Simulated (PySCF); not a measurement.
## Run report: C$_{4}$H$_{6}$F$_{2}$, excited-state calculation

C$_{4}$H$_{6}$F$_{2}$, SMILES C=CCC(F)F, computed with TDDFT SCAN/def2-SVPD, vertical, gas phase, core orbitals frozen in the response (PySCF 2.14.0).

The run did not end well. The geometry comes from this level: GFN2-xTB.

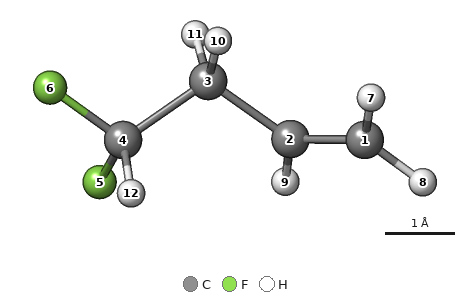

Figure 1. The input geometry (ball-and-stick view, seen at a tilt; atoms are numbered from 1 in the order of the input). Bond lengths as drawn: C–C 1.32 to 1.52 Å, C–F 1.36 Å and C–H 1.08 to 1.10 Å.

**Input file**
```
{"job": {"kind": "uv", "xc": "SCAN", "basis": "def2-SVPD", "nstates": 12, "ntriplets": 2, "tda": false, "scf": {"diis": false, "max_cycle": 58}}, "charge": 0, "multiplicity": 1}
C      1.877868    -0.635758     0.342415
C      0.780382    -0.483640    -0.372811
C     -0.161231     0.671805    -0.223225
C     -1.560233     0.191110     0.139817
F     -2.115761    -0.509782    -0.878726
F     -2.385317     1.245129     0.362311
H      2.172092     0.080968     1.091632
H      2.533573    -1.477212     0.203931
H      0.500449    -1.210292    -1.123363
H      0.177093     1.351369     0.560308
H     -0.234411     1.223396    -1.164942
H     -1.583306    -0.447780     1.036626
```

The first line tells a small driver script what to run in PySCF; the rest is the geometry in Å.

Machine: 1 CPU thread, shared host.

Command:
```bash
OMP_NUM_THREADS=1 python <driver script> task.json out
```

**Log**
```
final grid: 100272 points
cycle   1  E = -355.2187128757  dE =  5.106e-01  |g| = 7.121e-01  |ddm| = 4.918e+00
cycle   2  E = -355.0875285767  dE =  1.312e-01  |g| = 1.126e+00  |ddm| = 1.928e+00
cycle   3  E = -354.8171510088  dE =  2.704e-01  |g| = 1.658e+00  |ddm| = 2.500e+00
cycle   4  E = -353.5298310525  dE =  1.287e+00  |g| = 3.176e+00  |ddm| = 4.530e+00
cycle   5  E = -351.7850237224  dE =  1.745e+00  |g| = 4.101e+00  |ddm| = 6.697e+00
cycle   6  E = -333.1531248419  dE =  1.863e+01  |g| = 9.144e+00  |ddm| = 2.701e+01
cycle   7  E = -307.7246540306  dE =  2.543e+01  |g| = 1.001e+01  |ddm| = 1.499e+02
cycle   8  E = -272.9086560383  dE =  3.482e+01  |g| = 1.489e+01  |ddm| = 2.284e+02
cycle   9  E = -299.5248021050  dE = -2.662e+01  |g| = 1.096e+01  |ddm| = 2.391e+02
cycle  10  E = -271.3458893290  dE =  2.818e+01  |g| = 1.474e+01  |ddm| = 2.594e+02
cycle  11  E = -299.3757989394  dE = -2.803e+01  |g| = 1.099e+01  |ddm| = 2.510e+02
cycle  12  E = -271.4387929986  dE =  2.794e+01  |g| = 1.470e+01  |ddm| = 2.514e+02
cycle  13  E = -299.3882733182  dE = -2.795e+01  |g| = 1.099e+01  |ddm| = 2.504e+02
cycle  14  E = -271.4748951559  dE =  2.791e+01  |g| = 1.469e+01  |ddm| = 2.504e+02
cycle  15  E = -299.3942412711  dE = -2.792e+01  |g| = 1.099e+01  |ddm| = 2.502e+02
cycle  16  E = -271.4829997597  dE =  2.791e+01  |g| = 1.469e+01  |ddm| = 2.502e+02
cycle  17  E = -299.3956246176  dE = -2.791e+01  |g| = 1.099e+01  |ddm| = 2.501e+02
cycle  18  E = -271.4847292811  dE =  2.791e+01  |g| = 1.469e+01  |ddm| = 2.501e+02
cycle  19  E = -299.3959257231  dE = -2.791e+01  |g| = 1.099e+01  |ddm| = 2.501e+02
cycle  20  E = -271.4851041768  dE =  2.791e+01  |g| = 1.469e+01  |ddm| = 2.501e+02
cycle  21  E = -299.3959902083  dE = -2.791e+01  |g| = 1.099e+01  |ddm| = 2.501e+02
cycle  22  E = -271.4851852208  dE =  2.791e+01  |g| = 1.469e+01  |ddm| = 2.501e+02
cycle  23  E = -299.3960040103  dE = -2.791e+01  |g| = 1.099e+01  |ddm| = 2.501e+02
cycle  24  E = -271.4852027162  dE =  2.791e+01  |g| = 1.469e+01  |ddm| = 2.501e+02
cycle  25  E = -299.3960069683  dE = -2.791e+01  |g| = 1.099e+01  |ddm| = 2.501e+02
cycle  26  E = -271.4852064881  dE =  2.791e+01  |g| = 1.469e+01  |ddm| = 2.501e+02
cycle  27  E = -299.3960076030  dE = -2.791e+01  |g| = 1.099e+01  |ddm| = 2.501e+02
cycle  28  E = -271.4852073006  dE =  2.791e+01  |g| = 1.469e+01  |ddm| = 2.501e+02
cycle  29  E = -299.3960077393  dE = -2.791e+01  |g| = 1.099e+01  |ddm| = 2.501e+02
cycle  30  E = -271.4852074755  dE =  2.791e+01  |g| = 1.469e+01  |ddm| = 2.501e+02
cycle  31  E = -299.3960077685  dE = -2.791e+01  |g| = 1.099e+01  |ddm| = 2.501e+02
cycle  32  E = -271.4852075132  dE =  2.791e+01  |g| = 1.469e+01  |ddm| = 2.501e+02
cycle  33  E = -299.3960077748  dE = -2.791e+01  |g| = 1.099e+01  |ddm| = 2.501e+02
cycle  34  E = -271.4852075213  dE =  2.791e+01  |g| = 1.469e+01  |ddm| = 2.501e+02
cycle  35  E = -299.3960077762  dE = -2.791e+01  |g| = 1.099e+01  |ddm| = 2.501e+02
cycle  36  E = -271.4852075230  dE =  2.791e+01  |g| = 1.469e+01  |ddm| = 2.501e+02
cycle  37  E = -299.3960077765  dE = -2.791e+01  |g| = 1.099e+01  |ddm| = 2.501e+02
cycle  38  E = -271.4852075234  dE =  2.791e+01  |g| = 1.469e+01  |ddm| = 2.501e+02
cycle  39  E = -299.3960077765  dE = -2.791e+01  |g| = 1.099e+01  |ddm| = 2.501e+02
cycle  40  E = -271.4852075235  dE =  2.791e+01  |g| = 1.469e+01  |ddm| = 2.501e+02
cycle  41  E = -299.3960077765  dE = -2.791e+01  |g| = 1.099e+01  |ddm| = 2.501e+02
cycle  42  E = -271.4852075235  dE =  2.791e+01  |g| = 1.469e+01  |ddm| = 2.501e+02
cycle  43  E = -299.3960077765  dE = -2.791e+01  |g| = 1.099e+01  |ddm| = 2.501e+02
cycle  44  E = -271.4852075235  dE =  2.791e+01  |g| = 1.469e+01  |ddm| = 2.501e+02
cycle  45  E = -299.3960077765  dE = -2.791e+01  |g| = 1.099e+01  |ddm| = 2.501e+02
cycle  46  E = -271.4852075235  dE =  2.791e+01  |g| = 1.469e+01  |ddm| = 2.501e+02
cycle  47  E = -299.3960077765  dE = -2.791e+01  |g| = 1.099e+01  |ddm| = 2.501e+02
cycle  48  E = -271.4852075235  dE =  2.791e+01  |g| = 1.469e+01  |ddm| = 2.501e+02
cycle  49  E = -299.3960077765  dE = -2.791e+01  |g| = 1.099e+01  |ddm| = 2.501e+02
cycle  50  E = -271.4852075235  dE =  2.791e+01  |g| = 1.469e+01  |ddm| = 2.501e+02
cycle  51  E = -299.3960077766  dE = -2.791e+01  |g| = 1.099e+01  |ddm| = 2.501e+02
cycle  52  E = -271.4852075235  dE =  2.791e+01  |g| = 1.469e+01  |ddm| = 2.501e+02
cycle  53  E = -299.3960077765  dE = -2.791e+01  |g| = 1.099e+01  |ddm| = 2.501e+02
cycle  54  E = -271.4852075235  dE =  2.791e+01  |g| = 1.469e+01  |ddm| = 2.501e+02
cycle  55  E = -299.3960077766  dE = -2.791e+01  |g| = 1.099e+01  |ddm| = 2.501e+02
cycle  56  E = -271.4852075235  dE =  2.791e+01  |g| = 1.469e+01  |ddm| = 2.501e+02
cycle  57  E = -299.3960077765  dE = -2.791e+01  |g| = 1.099e+01  |ddm| = 2.501e+02
cycle  58  E = -271.4852075235  dE =  2.791e+01  |g| = 1.469e+01  |ddm| = 2.501e+02
SCF not converged, last energy = -271.4852075235
```

**Outcome**

| quantity | value |
| --- | --- |
| outcome | not converged |
| total energy | −271.485208 hartree |
| HOMO | −39.65 eV |
| LUMO | −36.03 eV |
| dipole moment | 70.24 D |
| wall time | 6 min |
| peak memory | 0.63 GiB |

**Diagnosis**

Some settings of this run were drawn to be unusual or wrong. The run did not converge. At least one of its steps failed, so the values that rest on that step are not results.
